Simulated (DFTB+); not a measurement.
**C4H2O3: excited-state calculation**

C4H2O3, SMILES O=C1C=CC(=O)O1, computed with DFTB2, R-SCC (DFTB+ 25.1).

The geometry comes from this level: PBE0-D4/def2-TZVP.

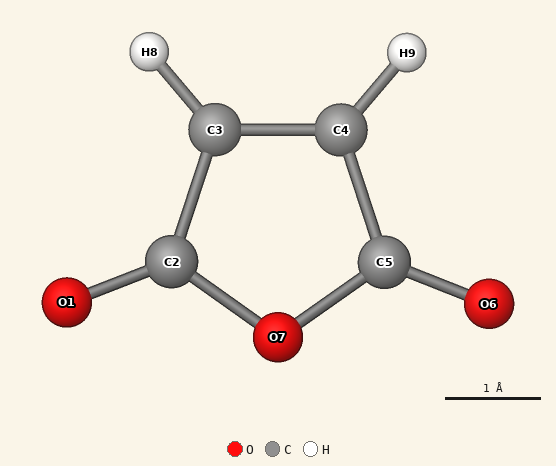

**Figure 1.** The structure as given in the input (ball-and-stick view, seen at a tilt; atoms are numbered from 1 in the order of the input).

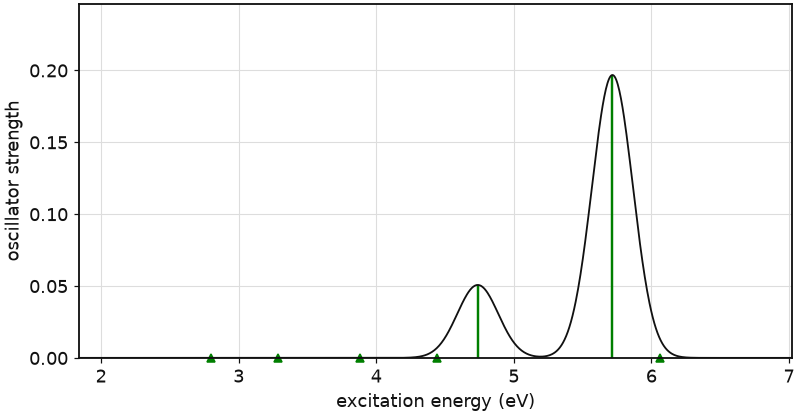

**Figure 2.** Computed excitations as sticks (degenerate states added up, dark ones marked on the axis), with a Gaussian envelope of 0.35 eV full width at half maximum, scaled to the tallest. Of the 10 states the lowest lies at 2.80 eV (f = 0.000); the strongest line is at 5.72 eV, or 217 nm (f = 0.197).

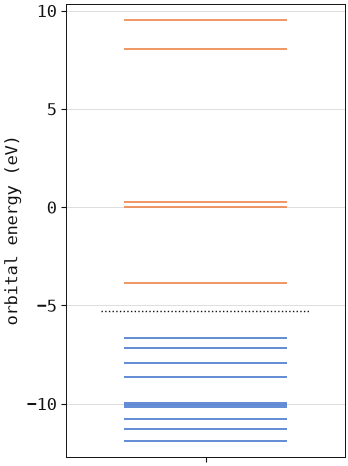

**Figure 3.** Orbital energies near the frontier; the dotted line parts filled from empty levels, and levels within 0.02 eV of each other stand side by side. Highest filled −6.68 eV, lowest empty −3.88 eV, 2.80 eV apart.

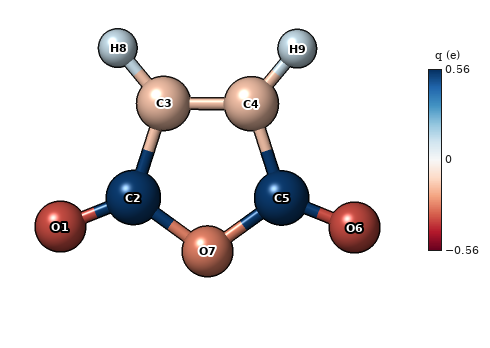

**Figure 4.** Mulliken charges, as the colour of each atom (ball-and-stick view, seen on its broad side; atoms are numbered from 1 in the order of the input). By element: O −0.36 to −0.28, C −0.16 to +0.53 and H +0.12 e.

The input and output of the run follow.

**The input (dftb_in.hsd)**
```
# DFTB2 excited states
Geometry = xyzFormat {
  <<< "mol.xyz"
}
Hamiltonian = DFTB {
  SCC = Yes
  SlaterKosterFiles = Type2FileNames {
    Prefix = "slakos/"
    Separator = ""
    Suffix = ".spl"
    LowerCaseTypeName = Yes
  }
  MaxAngularMomentum {
    O = "p"
    C = "p"
    H = "s"
  }
  SCCTolerance = 1e-08
  SpinConstants {
    ShellResolvedSpin = No
    O = -0.028
    C = -0.023
    H = -0.072
  }
}
ExcitedState {
  Casida {
    NrOfExcitations = 5
    Symmetry = Both
    Diagonaliser = Stratmann {}
  }
}
Options {
  WriteResultsTag = Yes
}
ParserOptions {
  ParserVersion = 14
}
```

**File mol.xyz**
```
9

O      1.550800    -0.922080    -1.678180
C      0.808950    -0.408060    -0.907910
C      0.122230    -0.984350     0.273600
C     -0.607550    -0.026310     0.830050
C     -0.423770     1.210200     0.031960
O     -0.894740     2.288270     0.186300
O      0.440340     0.917020    -1.001400
H      0.247960    -2.016800     0.563920
H     -1.244200    -0.057890     1.701670
```

Launched with:
```bash
dftb+ > output.log
```

**What the program printed**
```
|  DFTB+ development version (commit: a23bfb2)

Reading input file 'dftb_in.hsd'
Parser version: 14

--------------------------------------------------------------------------------
Reading SK-files:
./slakos/oo.spl
./slakos/oc.spl
./slakos/oh.spl
./slakos/cc.spl
./slakos/ch.spl
./slakos/hh.spl
Done.

Processed input in HSD format written to 'dftb_pin.hsd'

Starting initialization...
--------------------------------------------------------------------------------
OpenMP threads:              1
Chosen random seed:          251999969
Current stacksize:           unlimited
Mode:                        Static calculation
Self consistent charges:     Yes
SCC-tolerance:                 0.100000E-07
Max. scc iterations:                    100
Shell resolved Hubbard:      No
Spin polarisation:           No
Nr. of up electrons:            18.000000
Nr. of down electrons:          18.000000
Periodic boundaries:         No
Electronic solver:           Relatively robust
Casida solver:               Stratmann, SubSpace:   20
Mixer:                       Broyden mixer
Mixing parameter:                  0.200000
Nr. of chrg. vec. in memory:            100
Max. SCC-cycles:                        100
Electronic temperature:              0.100000E-07 H      0.272114E-06 eV
Initial charges:             Set automatically (system chrg:   0.000E+00)
Included shells:             O:  s, p
                             C:  s, p
                             H:  s
Extra options:
                             Mulliken analysis

--------------------------------------------------------------------------------

***  Geometry step: 0

 iSCC Total electronic   Diff electronic      SCC error
    1   -0.18155640E+02    0.00000000E+00    0.87904875E+00
    2   -0.18199091E+02   -0.18155640E+02    0.58261916E+00
    3   -0.18221597E+02   -0.43451377E-01    0.10204036E+00
    4   -0.18221655E+02   -0.22505863E-01    0.10881784E+00
    5   -0.18223695E+02   -0.57632543E-04    0.35512520E-01
    6   -0.18223943E+02   -0.20407080E-02    0.62823528E-02
    7   -0.18223951E+02   -0.24778835E-03    0.74611991E-03
    8   -0.18223951E+02   -0.77590728E-05    0.56346969E-04
    9   -0.18223951E+02   -0.13281965E-06    0.17002631E-05
   10   -0.18223951E+02   -0.65554673E-09    0.26338125E-07
   11   -0.18223951E+02   -0.56132876E-12    0.37862788E-08

>> Stratmann diagonalisation of response matrix
   Total dimension of A+B:    216 inital subspace:    100
   Iteration  Subspace dimension
        1             102
        2             106
>> Stratmann converged

>> Stratmann diagonalisation of response matrix
   Total dimension of A+B:    216 inital subspace:    100
   Iteration  Subspace dimension
        1             102
        2             106
        3             108
>> Stratmann converged

Total Energy:                      -17.5677992748 H         -478.0441 eV
Extrapolated to 0K:                -17.5677992748 H         -478.0441 eV
Total Mermin free energy:          -17.5677992748 H         -478.0441 eV
Force related energy:              -17.5677992748 H         -478.0441 eV

--------------------------------------------------------------------------------
--------------------------------------------------------------------------------
SCC                                    +       0.01 ( 22.9%)       0.01 ( 23.0%)
Post-SCC processing                    +       0.04 ( 74.3%)       0.05 ( 73.8%)
--------------------------------------------------------------------------------
Missing                                +       0.00 (  2.8%)       0.00 (  3.3%)
Total                                  =       0.06 (100.0%)       0.06 (100.0%)
--------------------------------------------------------------------------------
```

**File detailed.out**
```
Fermi distribution function

Calculation with static geometry

********************************************************************************
 iSCC Total electronic   Diff electronic      SCC error
   11   -0.18223951E+02   -0.56132876E-12    0.37862788E-08
********************************************************************************

 Total charge:    -0.00000000

 Atomic gross charges (e)
 Atom           Charge
    1      -0.36041677
    2       0.53202256
    3      -0.15614533
    4      -0.15614894
    5       0.53201968
    6      -0.36041308
    7      -0.27745250
    8       0.12326419
    9       0.12327017

Nr. of electrons (up):     36.00000000
Atom populations (up)
 Atom       Population
    1       6.36041677
    2       3.46797744
    3       4.15614533
    4       4.15614894
    5       3.46798032
    6       6.36041308
    7       6.27745250
    8       0.87673581
    9       0.87672983

l-shell populations (up)
 Atom Sh.   l       Population
    1   1   0       1.73341559
    1   2   1       4.62700118
    2   1   0       1.05805349
    2   2   1       2.40992395
    3   1   0       1.24525545
    3   2   1       2.91088988
    4   1   0       1.24525538
    4   2   1       2.91089356
    5   1   0       1.05805876
    5   2   1       2.40992155
    6   1   0       1.73341467
    6   2   1       4.62699840
    7   1   0       1.71462334
    7   2   1       4.56282916
    8   1   0       0.87673581
    9   1   0       0.87672983

Orbital populations (up)
 Atom Sh.   l   m       Population  Label
    1   1   0   0       1.73341559  s
    1   2   1  -1       1.76487241  p_y
    1   2   1   0       1.49938615  p_z
    1   2   1   1       1.36274261  p_x
    2   1   0   0       1.05805349  s
    2   2   1  -1       0.75510170  p_y
    2   2   1   0       0.83823107  p_z
    2   2   1   1       0.81659117  p_x
    3   1   0   0       1.24525545  s
    3   2   1  -1       0.95391673  p_y
    3   2   1   0       0.98051492  p_z
    3   2   1   1       0.97645823  p_x
    4   1   0   0       1.24525538  s
    4   2   1  -1       0.97792019  p_y
    4   2   1   0       0.96528779  p_z
    4   2   1   1       0.96768557  p_x
    5   1   0   0       1.05805876  s
    5   2   1  -1       0.82432119  p_y
    5   2   1   0       0.79433054  p_z
    5   2   1   1       0.79126983  p_x
    6   1   0   0       1.73341467  s
    6   2   1  -1       1.46268140  p_y
    6   2   1   0       1.69104641  p_z
    6   2   1   1       1.47327060  p_x
    7   1   0   0       1.71462334  s
    7   2   1  -1       1.40470020  p_y
    7   2   1   0       1.58965699  p_z
    7   2   1   1       1.56847197  p_x
    8   1   0   0       0.87673581  s
    9   1   0   0       0.87672983  s

Fermi level:                        -0.1938894118 H           -5.2760 eV
Band energy:                       -18.1272442379 H         -493.2674 eV
TS:                                  0.0000000000 H            0.0000 eV
Band free energy (E-TS):           -18.1272442379 H         -493.2674 eV
Extrapolated E(0K):                -18.1272442379 H         -493.2674 eV
Input / Output electrons (q):     36.0000000000     36.0000000000

Energy H0:                         -18.2627730243 H         -496.9553 eV
Energy SCC:                          0.0388220010 H            1.0564 eV
Total Electronic energy:           -18.2239510234 H         -495.8989 eV
Repulsive energy:                    0.6561517486 H           17.8548 eV
Total energy:                      -17.5677992748 H         -478.0441 eV
Extrapolated to 0:                 -17.5677992748 H         -478.0441 eV
Total Mermin free energy:          -17.5677992748 H         -478.0441 eV
Force related energy:              -17.5677992748 H         -478.0441 eV

Non-constrained calculation

SCC converged

Dipole moment:   -0.37932774   -0.78988870    0.86258139 au
Dipole moment:   -0.96415502   -2.00769698    2.19246337 Debye
```

**File band.out**
```
 KPT            1  SPIN            1  KWEIGHT    1.0000000000000000
     1    -26.5387  2.00000
     2    -25.1188  2.00000
     3    -24.3003  2.00000
     4    -19.5028  2.00000
     5    -16.2179  2.00000
     6    -14.5102  2.00000
     7    -13.9078  2.00000
     8    -11.9484  2.00000
     9    -11.9118  2.00000
    10    -11.2690  2.00000
    11    -10.7585  2.00000
    12    -10.1702  2.00000
    13    -10.0813  2.00000
    14     -9.9405  2.00000
    15     -8.6675  2.00000
    16     -7.9544  2.00000
    17     -7.1601  2.00000
    18     -6.6756  2.00000
    19     -3.8764  0.00000
    20      0.0165  0.00000
    21      0.2833  0.00000
    22      8.0384  0.00000
    23      9.5413  0.00000
    24     11.6984  0.00000
    25     12.7766  0.00000
    26     14.3735  0.00000
    27     15.4228  0.00000
    28     26.0837  0.00000
    29     35.2636  0.00000
    30     37.5104  0.00000
```

**Results in brief**

| quantity | value |
| --- | --- |
| outcome | converged |
| total energy | −17.567799 hartree |
| basis functions | 30 |
| HOMO | −6.68 eV |
| LUMO | −3.88 eV |
| dipole moment | 3.13 D |
| lowest excitation | 2.80 eV |
| hardware | 1 thread of Intel Xeon @ 2.50GHz (Skylake/Cascade Lake), 12 GiB of memory available, shared host |
| peak memory | 0.072 GiB |
